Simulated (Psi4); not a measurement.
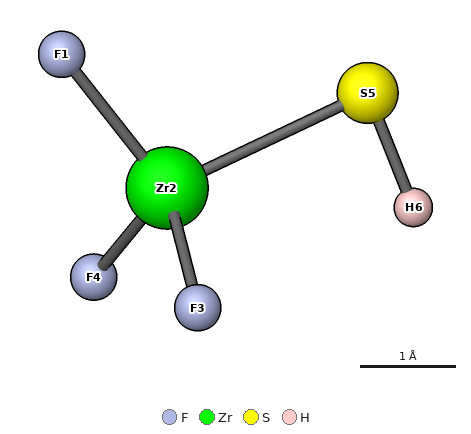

Figure 1. The input geometry (ball-and-stick view, seen at a tilt; atoms are numbered from 1 in the order of the input). Sticks mark near contacts.

**Single-point calculation of ZrHSF3**

System: ZrHSF3.
Method: TPSSh/def2-SVP, RKS, core potentials def2 (Psi4 1.11).

The geometry comes from this level: PBE0-D4/def2-TZVP.

Input file (run.py):
```python
import psi4

psi4.set_memory('1600 MB')
psi4.set_num_threads(1)
psi4.core.set_output_file('run.log', False)

molecule = psi4.geometry("""
F     -0.330200    -1.837100     1.351100
Zr     0.161600    -0.549000     0.060600
F      2.027700    -0.235300     0.067900
F     -0.308300    -1.093700    -1.689500
S     -1.019000     1.513800     0.617700
H     -0.489900     2.137500    -0.454000
symmetry c1
""")

options = {'basis': 'def2-SVP', 'scf_type': 'df', 'guess': 'modhuckel'}
psi4.set_options(options)

E = psi4.energy("tpssh", molecule=molecule)
print(f'tpssh energy: {E:.10f} Eh')
for k, v in sorted(psi4.core.scalar_variables().items()):
    print(f'{k:45s} {v:18.10f}')
```

Launched with:
```bash
python run.py
```

The program's output:
```
=> Loading Basis Set <=

    Name: DEF2-SVP
    Role: ORBITAL
    Keyword: BASIS

    !!!  WARNING: ECP capability is in beta. Please check occupations closely.  !!!

         ---------------------------------------------------------
                                   SCF
                              RKS Reference
                        1 Threads,   1525 MiB Core
         ---------------------------------------------------------

  ==> Geometry <==

    Molecular point group: c1
    Full point group: C1

    Geometry (in Angstrom), charge = 0, multiplicity = 1:

       Center              X                  Y                   Z               Mass
    ------------   -----------------  -----------------  -----------------  -----------------
         F           -0.373828615686    -1.509353500237     1.242134168067    18.998403162730
         ZR           0.117971384314    -0.221253500237    -0.048365831933    89.904697700000
         F            1.984071384314     0.092446499763    -0.041065831933    18.998403162730
         F           -0.351928615686    -0.765953500237    -1.798465831933    18.998403162730
         S           -1.062628615686     1.841546499763     0.508734168067    31.972071174400
         H           -0.533528615686     2.465246499763    -0.562965831933     1.007825032230

  Running in c1 symmetry.

  Rotational constants: A =      0.09139  B =      0.05728  C =      0.05574 [cm^-1]
  Rotational constants: A =   2739.84449  B =   1717.27114  C =   1671.18219 [MHz]
  Nuclear repulsion =  250.781729645703962

  Charge       = 0
  Multiplicity = 1
  Electrons    = 56
  Nalpha       = 28
  Nbeta        = 28

  ==> Algorithm <==

  SCF Algorithm Type is DF.
  DIIS enabled.
  MOM disabled.
  Fractional occupation disabled.
  Guess Type is MODHUCKEL.
  Energy threshold   = 1.00e-06
  Density threshold  = 1.00e-06
  Integral threshold = 1.00e-12

  ==> Primary Basis <==

  Basis Set: DEF2-SVP
    Blend: DEF2-SVP
    Number of shells: 40
    Number of basis functions: 96
    Number of Cartesian functions: 105
    Spherical Harmonics?: true
    Max angular momentum: 3

  Core potential: DEF2-SVP
    Number of shells: 4
    Number of ECP primitives: 14
    Number of ECP core electrons: 28
    Max angular momentum: 3

  ==> DFT Potential <==

   => LibXC <=

    Version 7.1.2

   => Composite Functional: TPSSH <=

    TPSSh Hyb-GGA Exchange-Correlation Functional

    Deriv               =              1
    GGA                 =           TRUE
    Meta                =           TRUE

    Exchange Hybrid     =           TRUE
    MP2 Hybrid          =          FALSE

   => Exchange Functionals <=

    0.9000   Tao, Perdew, Staroverov & Scuseria

   => Exact (HF) Exchange <=

    0.1000               HF

   => Correlation Functionals <=

    1.0000   Tao, Perdew, Staroverov & Scuseria

   => LibXC Density Thresholds  <==

    XC_HYB_MGGA_XC_TPSSH:  1.00E-15

   => Molecular Quadrature <=

    Radial Scheme          =       TREUTLER
    Pruning Scheme         =           NONE
    Nuclear Scheme         =       TREUTLER

    Blocking Scheme        =         OCTREE
    BS radius alpha        =              1
    Pruning alpha          =              1
    Radial Points          =             75
    Spherical Points       =            302
    Total Points           =         131340
    Total Blocks           =           1076
    Max Points             =            256
    Max Functions          =             93
    Weights Tolerance      =       1.00E-15

   => Loading Basis Set <=

    Name: (DEF2-SVP AUX)
    Role: JKFIT
    Keyword: DF_BASIS_SCF

  ==> Integral Setup <==

  DFHelper Memory: AOs need 0.047 GiB; user supplied 0.473 GiB.
  SCF_SUBTYPE=INCORE selected. In-core MEM_DF algorithm will be used.
  Using in-core AOs.

  ==> MemDFJK: Density-Fitted J/K Matrices <==

    J tasked:                   Yes
    K tasked:                   Yes
    wK tasked:                   No
    Memory [MiB]:               484
    Algorithm:                 Core
    Schwarz Cutoff:           1E-12
    Mask sparsity (%):       5.3168
    Fitting Condition:        1E-10

   => Auxiliary Basis Set <=

  Basis Set: (DEF2-SVP AUX)
    Blend: DEF2-UNIVERSAL-JKFIT
    Number of shells: 168
    Number of basis functions: 632
    Number of Cartesian functions: 838
    Spherical Harmonics?: true
    Max angular momentum: 6

  Cached 100.0% of DFT collocation blocks in 0.645 [GiB].

  Minimum eigenvalue in the overlap matrix is 1.7057055527E-02.
  Reciprocal condition number of the overlap matrix is 4.1635438373E-03.
    Using symmetric orthogonalization.

  ==> Pre-Iterations <==

   -------------------------------------------------------
    Irrep   Nso     Nmo     Nalpha   Nbeta   Ndocc  Nsocc
   -------------------------------------------------------
     A         96      96      28      28      28       0
   -------------------------------------------------------
    Total      96      96      28      28      28       0
   -------------------------------------------------------

  ==> Iterations <==

                           Total Energy        Delta E     RMS |[F,P]|

   @DF-RKS iter   1:  -744.20017668459820   -7.44200e+02   1.98893e-02 ADIIS/DIIS
   @DF-RKS iter   2:  -739.52352402484735    4.67665e+00   4.10410e-02 ADIIS/DIIS
   @DF-RKS iter   3:  -745.19112025593495   -5.66760e+00   5.70700e-03 ADIIS/DIIS
   @DF-RKS iter   4:  -745.22269503073949   -3.15748e-02   5.28497e-03 ADIIS/DIIS
   @DF-RKS iter   5:  -745.30505681382829   -8.23618e-02   1.91150e-03 ADIIS/DIIS
   @DF-RKS iter   6:  -745.31705091305025   -1.19941e-02   3.05727e-04 ADIIS/DIIS
   @DF-RKS iter   7:  -745.31740562148286   -3.54708e-04   7.27323e-05 DIIS
   @DF-RKS iter   8:  -745.31742042461258   -1.48031e-05   4.97873e-05 DIIS
   @DF-RKS iter   9:  -745.31742877220427   -8.34759e-06   8.53576e-06 DIIS
   @DF-RKS iter  10:  -745.31742903564782   -2.63444e-07   2.88842e-06 DIIS
   @DF-RKS iter  11:  -745.31742908257672   -4.69289e-08   7.62506e-07 DIIS
  Energy and wave function converged.

  ==> Post-Iterations <==

   Electrons on quadrature grid:
      Ntotal   =   56.0001123479 ; deviation = 1.123e-04

    Orbital Energies [Eh]
    ---------------------

    Doubly Occupied:

       1A    -88.705745     2A    -24.615751     3A    -24.611404
       4A    -24.611001     5A     -7.874129     6A     -5.830276
       7A     -5.824969     8A     -5.822894     9A     -2.156089
      10A     -1.332127    11A     -1.327370    12A     -1.303806
      13A     -1.110664    14A     -1.085379    15A     -1.084781
      16A     -0.707039    17A     -0.449898    18A     -0.448924
      19A     -0.438709    20A     -0.433845    21A     -0.428078
      22A     -0.414859    23A     -0.404959    24A     -0.403820
      25A     -0.400861    26A     -0.400386    27A     -0.309723
      28A     -0.273946

    Virtual:

      29A     -0.081692    30A     -0.069435    31A     -0.043695
      32A     -0.029216    33A     -0.018796    34A     -0.010327
      35A      0.019152    36A      0.033237    37A      0.035736
      38A      0.059795    39A      0.131921    40A      0.209847
      41A      0.210856    42A      0.213585    43A      0.228808
      44A      0.239659    45A      0.320396    46A      0.350021
      47A      0.360022    48A      0.426460    49A      0.531377
      50A      0.595309    51A      0.601795    52A      0.612285
      53A      0.625345    54A      0.760211    55A      0.784149
      56A      0.843982    57A      0.871824    58A      0.907251
      59A      0.912303    60A      0.942410    61A      0.980984
      62A      0.990651    63A      1.066484    64A      1.101338
      65A      1.202725    66A      1.217195    67A      1.242126
      68A      1.242919    69A      1.306525    70A      1.326470
      71A      1.331393    72A      1.359893    73A      1.379793
      74A      1.400919    75A      1.554743    76A      1.597965
      77A      1.667095    78A      1.707571    79A      1.795017
      80A      2.194108    81A      3.036731    82A      3.040338
      83A      3.042552    84A      3.048717    85A      3.050786
      86A      3.055305    87A      3.077524    88A      3.085349
      89A      3.122733    90A      3.164228    91A      3.171179
      92A      3.200945    93A      3.209776    94A      3.234485
      95A      3.475777    96A     33.314303

    Final Occupation by Irrep:
              A
    DOCC [    28 ]
    NA   [    28 ]
    NB   [    28 ]

  @DF-RKS Final Energy:  -745.31742908257672

   => Energetics <=

    Nuclear Repulsion Energy =            250.7817296457039618
    One-Electron Energy =               -1547.4632214784635380
    Two-Electron Energy =                 608.7002953986926741
    DFT Exchange-Correlation Energy =     -57.3362326485097995
    Empirical Dispersion Energy =           0.0000000000000000
    VV10 Nonlocal Energy =                  0.0000000000000000
    Total Energy =                       -745.3174290825767230

Computation Completed

Properties will be evaluated at   0.000000,   0.000000,   0.000000 [a0]

Properties computed using the SCF density matrix

 Multipole Moments:

 ------------------------------------------------------------------------------------
     Multipole            Electronic (a.u.)      Nuclear  (a.u.)        Total (a.u.)
 ------------------------------------------------------------------------------------

 L = 1.  Multiply by 2.5417464519 to convert [e a0] to [Debye]
 Dipole X            :          9.1853301           -9.0614304            0.1238997
 Dipole Y            :        -18.0824409           18.1965583            0.1141174
 Dipole Z            :         -3.3024256            3.0610037           -0.2414218
 Magnitude           :                                                    0.2943780

 ------------------------------------------------------------------------------------

	total time  =         10 seconds =       0.17 minutes
```

Standard output:
```
tpssh energy: -745.3174290826 Eh
CURRENT ENERGY                                   -745.3174290826
CURRENT REFERENCE ENERGY                         -745.3174290826
DD SOLVATION ENERGY                                 0.0000000000
DFT FUNCTIONAL TOTAL ENERGY                      -745.3174290826
DFT TOTAL ENERGY                                 -745.3174290826
DFT VV10 ENERGY                                     0.0000000000
DFT XC ENERGY                                     -57.3362326485
GRID ELECTRONS ALPHA                               28.0000561740
GRID ELECTRONS BETA                                28.0000561740
GRID ELECTRONS TOTAL                               56.0001123479
NUCLEAR REPULSION ENERGY                          250.7817296457
ONE-ELECTRON ENERGY                             -1547.4632214785
PCM POLARIZATION ENERGY                             0.0000000000
PE ENERGY                                           0.0000000000
SCF ITERATION ENERGY                             -745.3174290826
SCF ITERATIONS                                     11.0000000000
SCF TOTAL ENERGY                                 -745.3174290826
TWO-ELECTRON ENERGY                               608.7002953987
XC GRID RADIAL POINTS                              75.0000000000
XC GRID SPHERICAL POINTS                          302.0000000000
XC GRID TOTAL POINTS                           131340.0000000000
```

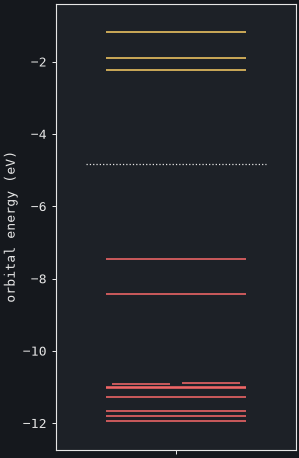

Figure 2. Orbital energies near the frontier; the dotted line parts filled from empty levels, and levels within 0.02 eV of each other stand side by side. Highest filled −7.45 eV, lowest empty −2.22 eV, 5.23 eV apart.

Summary:

| quantity | value |
| --- | --- |
| outcome | converged |
| total energy | −745.317429 hartree |
| basis functions | 96 |
| HOMO | −7.45 eV |
| LUMO | −2.22 eV |
| dipole moment | 0.75 D |
| hardware | 1 thread of Intel Xeon (Sapphire Rapids), 16 GiB of memory available, shared host |
| wall time | 11 s |
| peak memory | 0.92 GiB |
